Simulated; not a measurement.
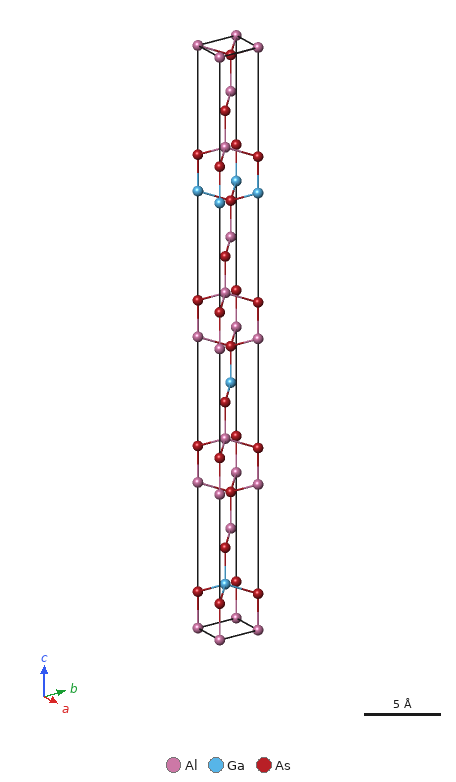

Fig. 1: The structure as given in the input (ball-and-stick view of the cell 3 times as large as that of the calculation, set on its symmetry axes, seen slightly off an axis). An atom can appear more than once, as a periodic image.

**Single-point calculation, with input and output: Al$_{3}$GaAs$_{4}$**

Al$_{3}$GaAs$_{4}$ (8 atoms in the cell), set up with DFT, r2SCAN, plane waves, PAW.

The structure was built on a prototype by a generator; it need not be a known phase. The geometry comes from this level: r2SCAN.

## The input
```yaml
crystal:
  lattice:
    - [2.0073476998, 1.1589427348, 13.0983209234]
    - [-2.0073476998, 1.1589427348, 13.0983209234]
    - [0.0, -2.3178854696, 13.0983209234]
  atoms:
    - { symbol: Al, position: [0.9999776595, -2.23405e-05, -2.23405e-05] }
    - { symbol: Al, position: [0.2499703433, 0.2499703433, 0.2499703433] }
    - { symbol: Al, position: [0.4998457237, 0.4998457237, 0.4998457237] }
    - { symbol: Ga, position: [0.7501025219, 0.7501025219, 0.7501025219] }
    - { symbol: As, position: [0.3125559839, 0.3125559839, 0.3125559839] }
    - { symbol: As, position: [0.5624704735, 0.5624704735, 0.5624704735] }
    - { symbol: As, position: [0.81259003, 0.81259003, 0.81259003] }
    - { symbol: As, position: [0.0624872642, 0.0624872642, 0.0624872642] }
kpoints:
  mp_grid: { grid: [6, 6, 6] }
hamiltonian:
  xc: r2scan
scf:
  occupations: { method: fixed }
dielectric: {}
```

Hardware: 4 threads of Arm Neoverse V2, 24 GiB of memory available, shared host.

Launched with:
```bash
dft run input.yaml --threads 4 --pin off --max-ram 6451MiB --backend cpu --events-out ev --progress --plain --runs-dir out
```

## Output
```
Engine: dft, aarch64-unknown-linux-gnu
Pseudopotentials: kind: paw
Pseudopotential: Al, paw, valence charge 3, recommended cutoff 500 eV (meta_gga), Al.paw
Pseudopotential: Ga, paw, valence charge 13, recommended cutoff 500 eV (meta_gga), Ga.paw
Pseudopotential: As, paw, valence charge 15, recommended cutoff 500 eV (meta_gga), As.paw
Functional definition: r2SCAN
  parameter k0 = 0.174
  parameter k1 = 0.065
  parameter a1 = 4.9479
  exchange = r2scan_x(k0 = k0, k1 = k1, a1 = a1)
  correlation = r2scan_c
Error: memory limit exceeded: the `dfpt response` phase of `zone-centre response` needs 6.52 GiB against the run's memory maximum of 6.30 GiB; largest carriers: ion tables 2.53 GiB, response scratch 1.69 GiB, field vectors 0.58 GiB, unmodelled-tail allowance 0.36 GiB, scf state 0.25 GiB; this run sums exchange and correlation at basis.xc_grid: 4, the cube of that many points for each of the dense grid. On files that bring a core charge, response scratch and ion tables hold fields on all of them; on others response scratch grows little with them; f_xc linearisation point stands on all of them where there is room: a lower basis.xc_grid, in every deck of a series, takes less, down to 1, the dense grid itself (not on a resume, whose deck is fixed; beside a core charge retained responses take more at 1), and moves the response's figures (dielectric, § Limitations, phonons.method, § Limitations, and basis.xc_grid in the input reference give some figures); where the plan of --dry-run lists this phase it prices a typed number (where the key is left out runs that use forces, runs that use the stress, dielectric runs by a finite field, finite-displacement phonons, runs of phonons.displacement_patterns under a GGA or a meta-GGA, phonons by method: dfpt, dielectric runs by the response, runs on support functions, runs on PAW files under a meta-GGA or a hybrid on one, runs at kind: all_electron or under a hybrid on a GGA, runs under a text's formulas of a gradient, and runs on PAW files that evaluate rPW86 or Becke's exchange or LYP's correlation can take a finer level, which can go by the root key accuracy; a number is taken as typed); wavefunction blocks cannot be spilled: a `dielectric` calculation is not among those that spill (`scf`, `evaluate`, and `md` and `relax` at a fixed cell)
with nothing else changed it takes a maximum of at least 6.52 GiB, with nothing to spare, and 7.17 GiB leaves up to a tenth: --max-ram 7.17GiB where that set the maximum, else more of the term that did, and with no share typed, where 7.17 GiB is over 0.88 of the host's memory or its container's limit, a share of 0.88 or more that holds the maximum too (--max-ram-frac F), where one does; The budget is ten elevenths of this run's memory maximum, which was set by `override`, `--max-ram`. Only more of that lifts it, as far as the next of its terms, where there is one: `probe`, the memory found free on the host or within its container's limit (plus what this process already holds); `hard-limit-fraction`, `--max-ram-frac`'s share of the host's memory or its container's limit, at most the whole. Or run on fewer --threads (every phase holds memory for each worker), or reduce the deck (k-points, bands, cutoff, basis.xc_grid; a resume cannot: its deck is fixed); --dry-run prints the memory plan (there is none under scf.eigensolver.kind: dense, nor of a phonons: deck that is refused for the q-mesh of its integrals; under relax.cell it leaves out what runs after the relaxation; the manual's page Python interface lists what else it leaves out, under The engine at run.memory_plan())
```

## What the run reported

| quantity | value |
| --- | --- |
| outcome | refused by the program |
| space group (tolerance 0.01 Å) | R3m (160) |

## Diagnosis

The program refused the input: “memory limit exceeded: the `dfpt response` phase of `zone-centre response` needs 6.52 GiB against the run's memory maximum of 6.30 GiB; largest carriers: ion tables 2.53 GiB, response scratch 1.69 GiB, field vectors 0.58 GiB, unmodelled-tail allowance 0.36 GiB, scf state 0.25 GiB; this run sums exchange and correlation at basis.xc_grid: 4, the cube of that many points for each of the dense grid …”

Time and hardware: the run behind this (8 atoms in its input) lasted 1.9 s of wall time on 4 threads of Arm Neoverse V2. The machine was shared, and the program was a development build.
